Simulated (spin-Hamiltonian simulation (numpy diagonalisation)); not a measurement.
# Cu²⁺: a simulated EPR spectrum

The curve is the simulated first-derivative EPR signal of Cu²⁺ in an elongated octahedron in a powder at 9.4 GHz. The parameters are chosen ones, not those of a real sample.

Parameters: spin S = 1/2; g = 2.0412, 2.0997 and 2.2308 along x, y and z; A⊥(⁶³Cu) = −82.2 MHz and A∥(⁶³Cu) = −354 MHz; line width 3 mT from peak to peak.

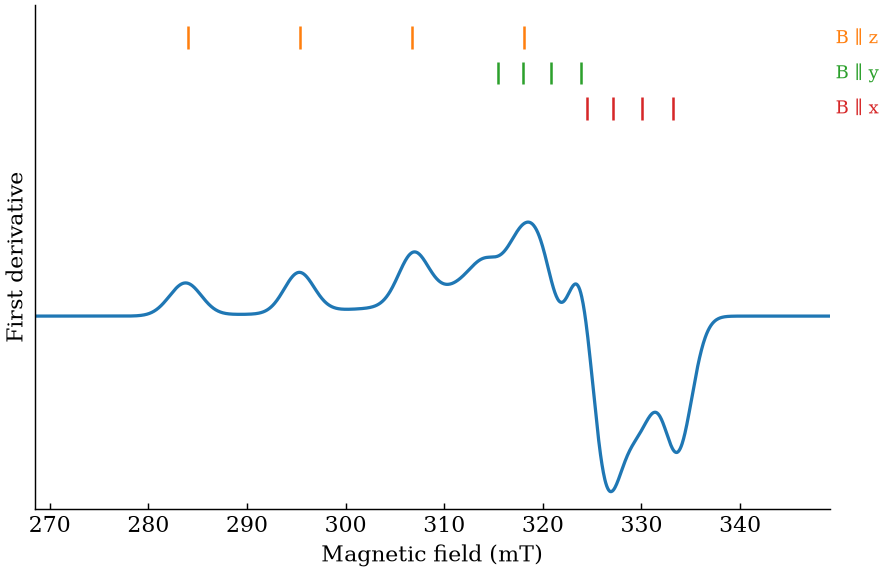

The marks above the curve show where single crystallites absorb with the field along the named axis, the nucleus included. The ⁶³Cu nucleus (spin 3/2) splits the signal into four. The widest comb belongs to crystallites whose z axis lies along the field: 284.0 to 318.1 mT in steps of 11.34 mT, which is |A| = 354 MHz at g = 2.231. Natural copper also holds ⁶⁵Cu, with the same spin and a 7 % larger coupling.
